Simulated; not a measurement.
**CeAs: single-point calculation**

CeAs (Fm-3m, 2 atoms in the cell), computed with DFT PBEsol+U, scalar-relativistic, plane waves, PAW, Ueff = 6 eV on Ce f, no spin polarisation.

It belongs to a series of runs on one base structure; here: no spin polarisation. Figures and captions count atoms from 1; the log counts them from 0 in places.

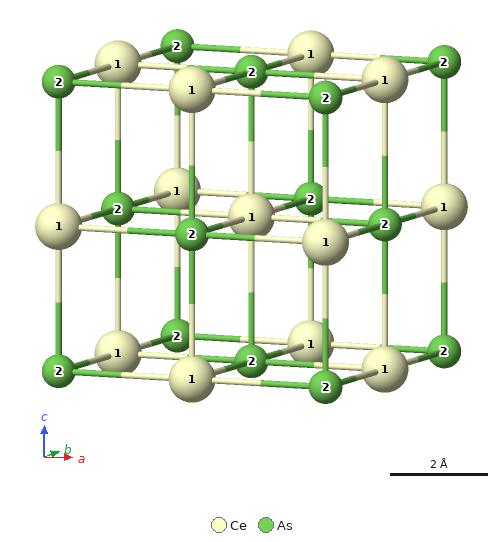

Figure 1. The structure (ball-and-stick view of the cell 4 times as large as that of the calculation, set on its symmetry axes, seen slightly off an axis; atoms are numbered from 1 in the order of the input). An atom can appear more than once, as a periodic image. Near neighbours in the periodic cell (some may lie outside the picture): Ce has 6 As at 3.03 Å; As has 6 Ce at 3.03 Å.

### Input file
```yaml
crystal:
  lattice:
    - [0.0, 3.0299990197, 3.0299990197]
    - [3.0299990197, 0.0, 3.0299990197]
    - [3.0299990197, 3.0299990197, 0.0]
  atoms:
    - { symbol: Ce, position: [0.5, 0.5, 0.5] }
    - { symbol: As, position: [0.0, 0.0, 0.0] }
basis:
  ecutwfc: 420
  ecutrho_ratio: 4
kpoints:
  mp_grid: { grid: [8, 8, 8] }
hamiltonian:
  xc: pbesol
  hubbard: { sites: [{ species: Ce, l: f, u_eff: 6.0 }] }
scf:
  occupations: { method: gaussian, width: 0.05 }
output:
  forces: true
  stress: true
  eigenvalues: true
  populations: true
  hubbard: { sites: [{ species: Ce, l: f }] }
```

Run on 4 threads of Arm Neoverse V2, 24 GiB of memory available, shared host.

Command:
```bash
dft run input.yaml --threads 4 --pin off --max-ram 9216MiB --backend cpu --events-out ev --progress --plain --runs-dir out
```

### What the program printed
```
Ce: projections on atomic orbitals take those of the free atom [Kr 4d10] 4f1 5s2 5p6 5d1 6s2, of charge +0.00 (hamiltonian.pseudopotentials.projection_atoms); the dataset's partial waves leave at most 1.4e-5 of an orbital's norm unspanned inside its sphere
As: projections on atomic orbitals take those of the free atom [Ar] 3d10 4s2 4p3, of charge +0.00 (hamiltonian.pseudopotentials.projection_atoms); the dataset's partial waves leave at most 1.7e-6 of an orbital's norm unspanned inside its sphere
band count auto-derived: 24, from the close of a first SCF at 18 (N_el = 27.0; filled up to band 14; 18 by the electrons, moments and atoms)
Engine: dft, aarch64-unknown-linux-gnu
Pseudopotentials: kind: paw
Pseudopotential: Ce, paw, valence charge 12, recommended cutoff 420 eV (normal), Ce.paw
Pseudopotential: As, paw, valence charge 15, recommended cutoff 420 eV (normal), As.paw
Functional definition: PBEsol
  exchange = pbesol_x
  correlation = pbesol_c
Crystal: 2 atoms, lattice volume = 55.636 Å³
Basis set: ecut = 420 eV, 1067 PW (Γ), exchange–correlation on 60×60×60 points (8 copies of the dense FFT grid, shifted against one another)
Bands: 18, of which v1, the nominal top of the filled ones, is band 14 counted from 1 (13 counted from 0)
Symmetry: 48 space group operations
Space group: Fm-3m (ITA 225), of the structure as read, at distance tolerance 3.8e-5 Å
k-points: 29 of 512
Non-local potential: Ce, projectors of the file, l = 0: 3, l = 1: 2, l = 2: 2, l = 3: 3
Non-local potential: As, projectors of the file, l = 0: 2, l = 1: 2, l = 2: 3, l = 3: 1
PAW form: soft (Blöchl's): semilocal exchange-correlation on the pseudo side does not see the compensation charge
PAW frozen core: Ce, regenerated for the run's functional, and the local potential with it (the file was generated under x = pbe(κ = 0.804, μ = 0.2195149727645171), c = pbe(β = 0.06672455060314922))
PAW frozen core: As, regenerated for the run's functional, and the local potential with it (the file was generated under x = pbe(κ = 0.804, μ = 0.2195149727645171), c = pbe(β = 0.06672455060314922))
PAW one-centre angular grid: Ce, 590 points (default); XC on 64 Gauss nodes
PAW one-centre angular grid: As, 590 points (default); XC on 64 Gauss nodes
Initial density: superposition of atomic densities (chi_scale 0.1, normalization cell, long waves kept (reshape's long-wave potential 0.00 eV rms))
Initial wavefunctions: pseudopotential atomic-orbital guess
Functional: x = pbesol(κ = 0.804, μ = 0.12345679012345678), c = pbesol(β = 0.046)
SCF iter   1: F=—  HF=-11302.622726 eV  |F-HF|=—  |Δ(HF+E_count)|=         —  Δρ=1.80e-1  dr2=1.10e1  ethr=3.10e-3  ⟨swp⟩=5.0  Hψ=2377  notcnv=0
preconditioner: auto → Kerker (q_TF=auto, 2.419 Å⁻¹)  [metal: Δε(μ)=0.047 eV  Ē_g=7.200 eV  σ=0.050 eV  W_gap=0.49  n_scr=14 (ndim 8)  ℏωp=14.9 eV  f_vac=0.001  D(μ)=2.59/eV (n_scr^D=14)]
SCF iter   2: F=—  HF=-11298.464885 eV  |F-HF|=—  |Δ(HF+E_count)|=    4.16e0  Δρ=8.92e-2  dr2=2.34e0  ethr=3.10e-3  ⟨swp⟩=8.9  Hψ=2429  notcnv=0  defer=17
SCF iter   3: F=—  HF=-11299.517018 eV  |F-HF|=—  |Δ(HF+E_count)|=    1.05e0  Δρ=1.97e-1  dr2=2.26e1  ethr=3.10e-3  ⟨swp⟩=8.9  Hψ=2642  notcnv=0  defer=14  recentre
SCF iter   4: F=—  HF=-11297.956498 eV  |F-HF|=—  |Δ(HF+E_count)|=    1.56e0  Δρ=1.59e-2  dr2=3.95e-2  ethr=3.10e-3  ⟨swp⟩=4.9  Hψ=2012  notcnv=0  defer=3
SCF iter   5: F=—  HF=-11298.127817 eV  |F-HF|=—  |Δ(HF+E_count)|=   1.71e-1  Δρ=4.06e-2  dr2=9.11e-1  ethr=1.46e-4  ⟨swp⟩=8.1  Hψ=2068  notcnv=0  defer=12
SCF iter   6: F=—  HF=-11298.003565 eV  |F-HF|=—  |Δ(HF+E_count)|=   1.24e-1  Δρ=1.32e-2  dr2=1.10e-1  ethr=1.46e-4  ⟨swp⟩=6.1  Hψ=1584  notcnv=0  defer=5
SCF iter   7: F=—  HF=-11297.989294 eV  |F-HF|=—  |Δ(HF+E_count)|=   1.43e-2  Δρ=4.17e-3  dr2=8.09e-3  ethr=1.46e-4  ⟨swp⟩=4.9  Hψ=1224  notcnv=0  defer=2
SCF iter   8: F=—  HF=-11298.003289 eV  |F-HF|=—  |Δ(HF+E_count)|=   1.40e-2  Δρ=1.48e-2  dr2=1.27e-1  ethr=2.99e-5  ⟨swp⟩=5.4  Hψ=1306  notcnv=0  defer=4  recentre
SCF iter   9: F=—  HF=-11297.990844 eV  |F-HF|=—  |Δ(HF+E_count)|=   1.24e-2  Δρ=4.72e-3  dr2=1.35e-2  ethr=2.99e-5  ⟨swp⟩=4.2  Hψ=1235  notcnv=0  defer=6
SCF iter  10: F=—  HF=-11297.989426 eV  |F-HF|=—  |Δ(HF+E_count)|=   1.42e-3  Δρ=7.56e-4  dr2=3.82e-4  ethr=2.99e-5  ⟨swp⟩=3.2  Hψ=795  notcnv=0  defer=5
SCF iter  11: F=—  HF=-11297.989404 eV  |F-HF|=—  |Δ(HF+E_count)|=   2.12e-5  Δρ=1.25e-4  dr2=9.26e-6  ethr=1.42e-6  ⟨swp⟩=2.4  Hψ=640  notcnv=0  defer=2
SCF iter  12: F=—  HF=-11297.989407 eV  |F-HF|=—  |Δ(HF+E_count)|=   2.51e-6  Δρ=5.63e-5  dr2=1.79e-6  ethr=3.43e-8  ⟨swp⟩=3.2  Hψ=819  notcnv=0  defer=2
SCF iter  13: F=-11297.989407 eV  HF=-11297.989407 eV  |F-HF|=7.42e-8  |Δ(HF+E_count)|=   1.97e-7  Δρ=1.20e-5  dr2=8.21e-8  ethr=3.70e-10  ⟨swp⟩=12.1  Hψ=4048  notcnv=0
SCF 1, on 18 bands, converged in 13 iterations: F = -11297.989407 eV; the run's SCF on all bands comes behind
  greatest PAW one-centre occupation: 0.999 electrons in one spin orbital (limit 2), on the As atom at site 1 (counted from 0), in its partial waves of l = 2
The result of the SCF on 18 bands, without a stress, told ahead of the SCF on all bands, whose result is the run's:
SCF converged after 13 iterations
Free energy (F): -11297.989407 eV
Harris-Foulkes:  -11297.989407 eV  (|F-HF|=7.42e-8)
Internal energy: -11297.981075 eV  (E = F + TS)
E sigma→0 (E₀):  -11297.985241 eV
Entropy (-TS):   -0.008332 eV (-4.166 meV/atom)
Fermi energy:    11.589418 eV
--- Per-component energies (eV) ---
  E_band       = -259.571010
  E_kinetic    = 484.281494
  E_local      = -2243.858846  (includes V_loc(G=0)·N_el)
  E_nonlocal   = -731.256759
  E_hartree    = 1145.430988
  E_xc         = -305.714299
  E_vxc        = -333.012393  (∫ρ·V_xc dr)
  E_hubbard    = 1.960690  (on-site DFT+U / exact-exchange correction)
  E_vhub       = 1.766184  (the Hubbard potential's part of the band-sum identity)
  E_paw        = -7173.897500  (= ΣΔE_a)
  E_vpaw       = 271.651428  (= ΣTr[D̂ρ^β])
  E_aug_tail   = 0.000007  (compensation charges beyond the density's cutoff)
  E_ewald      = -2476.119574
  E_core_change = 1.192724  (= ΣΔE_core)
  E_smearing   = -0.008332  (= −TS)
  E_closure    = 0.000000  (closes the sum)
  Σ components = -11297.989407   (vs F -11297.989407, Δ=0.00e0)
--- Forces (eV/Å), atoms counted from 1 ---
  atom   1  Ce     0.00000000     0.00000000     0.00000000
  atom   2  As    -0.00000000     0.00000000     0.00000000
  max |Σ_I F_I| component: 3.87e-29 eV/Å
--- Band table (eV; the first three rows and the last of 29) ---
  k-point 0: bands = ["-24.6957", "-23.4889", "-23.4889", "-23.4753", "-23.4753", "-23.4753", "-7.1118", "-7.1118", "-7.1118", "0.5795", "10.6038", "10.6038", "10.6038", "11.8923", "11.8923", "11.8923", "12.1225", "12.3271"]
  k-point 1: bands = ["-24.6916", "-23.4889", "-23.4889", "-23.4753", "-23.4752", "-23.4752", "-7.1815", "-7.1158", "-7.1158", "0.7537", "9.8973", "10.1842", "10.1842", "11.6964", "11.8940", "11.8940", "12.1591", "12.1678"]
  k-point 2: bands = ["-24.6817", "-23.4890", "-23.4890", "-23.4752", "-23.4751", "-23.4751", "-7.3422", "-7.1254", "-7.1254", "1.1926", "8.6206", "9.4564", "9.4564", "11.6409", "11.8023", "11.8023", "12.1724", "12.1934"]
  k-point 28: bands = ["-24.6654", "-23.4889", "-23.4806", "-23.4750", "-23.4750", "-23.4745", "-7.3406", "-7.3406", "-7.2672", "1.3564", "8.7612", "9.2280", "9.2280", "11.6653", "11.6653", "11.7698", "12.1663", "12.1663"]
Bands: 24, of which v1, the nominal top of the filled ones, is band 14 counted from 1 (13 counted from 0)
Initial density: handed on by an earlier stage of this run
iter 1 solved again at ethr=2.64e-9 eV; its pass at ethr=3.10e-3 eV (dr2=7.13e-7 eV) is discarded
SCF iter   1: F=—  HF=-11297.989407 eV  |F-HF|=—  |Δ(HF+E_count)|=         —  Δρ=1.22e-5  dr2=8.37e-8  ethr=2.64e-9  ⟨swp⟩=4.0  Hψ=5517  notcnv=0
preconditioner: auto → Kerker (q_TF=auto, 2.419 Å⁻¹)  [metal: Δε(μ)=0.013 eV  Ē_g=11.253 eV  σ=0.050 eV  W_gap=0.14  n_scr=14 (ndim 8)  ℏωp=19.3 eV  f_vac=0.003  D(μ)=6.67/eV (n_scr^D=112)]
SCF iter   2: F=-11297.989407 eV  HF=-11297.989407 eV  |F-HF|=5.30e-8  |Δ(HF+E_count)|=   4.16e-9  Δρ=1.01e-5  dr2=5.85e-8  ethr=3.10e-10  ⟨swp⟩=6.4  Hψ=2952  notcnv=0
SCF 2 converged in 2 iterations: F = -11297.989407 eV  dr2 = 5.85e-8
```

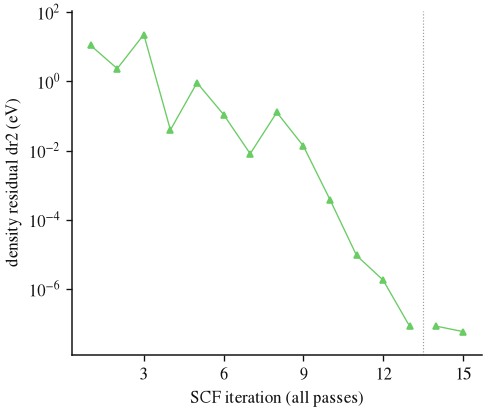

Figure 2. Convergence of the self-consistent field: density residual dr2 against the SCF iteration. The dotted line parts a first SCF on fewer bands from the closing SCF on all bands, which starts from the first one's density. The passes take 13 and 2 iterations.

```
SCF converged after 15 iterations (13 of them on 18 bands)
Free energy (F): -11297.989407 eV
Harris-Foulkes:  -11297.989407 eV  (|F-HF|=5.30e-8)
Internal energy: -11297.981077 eV  (E = F + TS)
E sigma→0 (E₀):  -11297.985242 eV
Entropy (-TS):   -0.008329 eV (-4.165 meV/atom)
Fermi energy:    11.589677 eV
--- Per-component energies (eV) ---
  E_band       = -259.568750
  E_kinetic    = 484.281315
  E_local      = -2243.847466  (includes V_loc(G=0)·N_el)
  E_nonlocal   = -731.267648
  E_hartree    = 1145.427946
  E_xc         = -305.715327
  E_vxc        = -333.013765  (∫ρ·V_xc dr)
  E_hubbard    = 1.960320  (on-site DFT+U / exact-exchange correction)
  E_vhub       = 1.765782  (the Hubbard potential's part of the band-sum identity)
  E_paw        = -7173.893374  (= ΣΔE_a)
  E_vpaw       = 271.656575  (= ΣTr[D̂ρ^β])
  E_aug_tail   = 0.000007  (compensation charges beyond the density's cutoff)
  E_ewald      = -2476.119574
  E_core_change = 1.192724  (= ΣΔE_core)
  E_smearing   = -0.008329  (= −TS)
  E_closure    = 0.000000  (closes the sum)
  Σ components = -11297.989407   (vs F -11297.989407, Δ=0.00e0)
--- Forces (eV/Å), atoms counted from 1 ---
  atom   1  Ce     0.00000000    -0.00000000     0.00000000
  atom   2  As    -0.00000000    -0.00000000     0.00000000
  max |Σ_I F_I| component: 3.93e-29 eV/Å
--- Stress (GPa, compression-positive) ---
       -8.439688       0.000000       0.000000
       -0.000000      -8.439688       0.000000
       -0.000000       0.000000      -8.439688
  P = ⅓ Tr σ = -8.4397 GPa (-84.397 kbar)
--- Band table (eV; the first three rows and the last of 29) ---
  k-point 0: bands = ["-24.6955", "-23.4888", "-23.4888", "-23.4753", "-23.4753", "-23.4753", "-7.1116", "-7.1116", "-7.1116", "0.5794", "10.6039", "10.6039", "10.6039", "11.8924", "11.8924", "11.8924", "12.1228", "12.3274", "12.3274", "12.3274", "12.6897", "12.6897", "12.7033", "12.7033"]
  k-point 1: bands = ["-24.6914", "-23.4889", "-23.4889", "-23.4752", "-23.4752", "-23.4752", "-7.1813", "-7.1156", "-7.1156", "0.7537", "9.8973", "10.1843", "10.1843", "11.6966", "11.8942", "11.8942", "12.1595", "12.1680", "12.1680", "12.3282", "12.4460", "12.4460", "12.7818", "14.0420"]
  k-point 2: bands = ["-24.6815", "-23.4890", "-23.4890", "-23.4752", "-23.4750", "-23.4750", "-7.3420", "-7.1252", "-7.1252", "1.1926", "8.6206", "9.4564", "9.4564", "11.6412", "11.8026", "11.8026", "12.1728", "12.1937", "12.1937", "12.3300", "12.9637", "12.9637", "13.1057", "15.7862"]
  k-point 28: bands = ["-24.6652", "-23.4888", "-23.4806", "-23.4750", "-23.4750", "-23.4745", "-7.3405", "-7.3405", "-7.2671", "1.3564", "8.7612", "9.2280", "9.2280", "11.6656", "11.6656", "11.7702", "12.1666", "12.1666", "12.2515", "12.3381", "13.5894", "13.5894", "15.0845", "15.0886"]
Occupation matrices written to [file]
--- Löwdin populations: 2 sites ---
  site symbol       q [e]
     0     Ce     11.7031
     1     As     15.2664
  spilling = 0.001131 (of n_electrons = 27.000000)
--- Occupation matrices: 1 shell (run DFT+U table (all-electron-ortho-atomic); ε = 6.07e-3) ---
  Ce0 f_4F: site group Oh (m-3m)
  Ce0 f_4F -      Tr n = 0.3591  λ = 0.011 0.013 0.013 0.013 0.103 0.103 0.103  [4× z(x2-y2) 0.25 (T2u 0.75) T2u(0.75) | 3× z3 0.33 (T1u 1.00) T1u(1.00)]
  Tr n, λ and their labels are of the run-group-symmetrised matrices; stabiliser: 96 of 96 elements of G0×{1,Θ} (closed), max defect 4.1e-16 at τ = 1.3e-3
```

### File populations.tsv
```
# site	symbol	l	j	q
# orbitals = lowdin
# n_electrons = 27.000000
# spilling = 0.001131
# projection_atom_Ce: [Kr 4d10] 4f1 5s2 5p6 5d1 6s2
# projection_atom_As: [Ar] 3d10 4s2 4p3
0	Ce	0_5S	-	1.945938
0	Ce	0_6S	-	0.440906
0	Ce	1_5P	-	5.980469
0	Ce	2_5D	-	2.614883
0	Ce	3_4F	-	0.720889
1	As	0_4S	-	1.566863
1	As	1_4P	-	3.701851
1	As	2_3D	-	9.997672
```

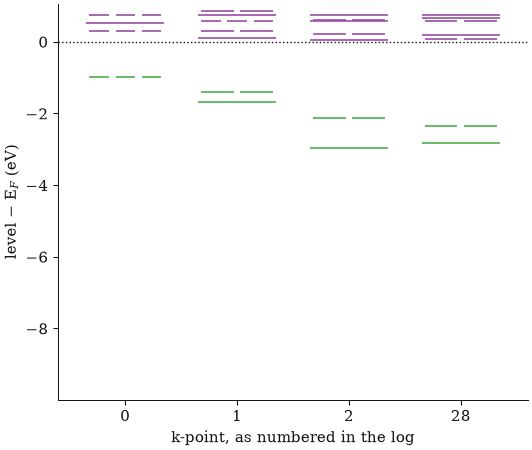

Figure 3. Kohn–Sham levels near the Fermi level (dotted) at the few k-points that the log prints; levels within 0.02 eV of each other stand side by side. The system is metallic on the full mesh.

### Results in brief

```tsv
quantity	value
outcome	converged
space group (tolerance 0.01 Å)	Fm-3m (225)
electrons treated	27
free energy	−11297.9894 eV
Fermi energy	11.590 eV
gap on the k-point mesh	none (metallic)
pressure	−8.44 GPa
largest force (length of the vector)	under 0.001 eV/Å
wall time	2.2 s (CPU time 7.1 s)
peak memory	0.4 GiB
```

The f shell of Ce is treated without spin polarisation or localised f states, so volume, moduli and energies can differ much from those of the real material. DFT+U on an f shell has many self-consistent states, and spin–orbit coupling is left out here. The cell is under a tension of 8.4 GPa at this level, so it is not at its equilibrium volume.
